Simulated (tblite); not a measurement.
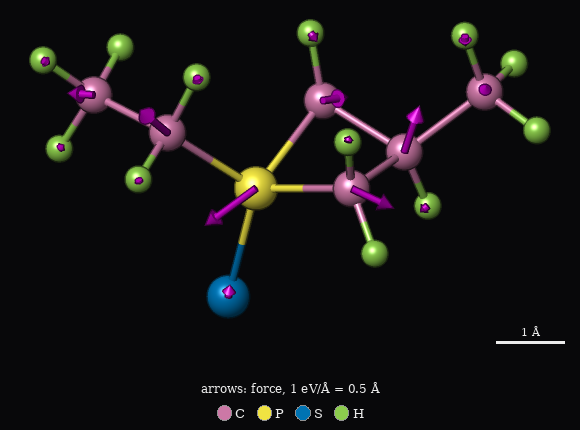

Starting geometry of C$_{6}$H$_{13}$PS with the computed forces as purple arrows. The picture is a ball-and-stick view, seen at a tilt.

The calculation used GFN2-xTB geometry optimisation, gas phase (tblite 0.8.0). 

Q: What follows when this structure is relaxed?

A: It isn't relaxed: the largest force vector, on the P atom, is 2.03 eV/Å. The final displacements have little in common with the starting forces (cosine between the two patterns 0.07). The atom that moves furthest after the best rigid fit is an H atom (1.15 Å). By element the largest moves are H 1.15 Å, C 0.79 Å, S 0.72 Å, P 0.16 Å. Near-neighbour distances that change, for instance: C–P 1.792 → 1.862 Å, C–C 1.502 → 1.521 Å, C–C 1.566 → 1.548 Å, C–H 1.106 → 1.091 Å. Among the angles between lasting bonds that change: P–C–C 84.7° → 91.3°, P–C–H 117.6° → 111.4°, P–C–H 117.1° → 111.3°. Among other motions, torsion angles change about C–C by about 40°, C–C by about 40°, C–P by about 35°. After 164 geometry steps the energy has fallen by 7.87 kcal/mol.

Time and hardware: the GFN2-xTB geometry optimisation behind this (21 atoms in its input) needed 1.1 s of wall time on one thread of Arm Neoverse V2, with a peak memory of 0.18 GiB. The host was shared, so the time is rough.
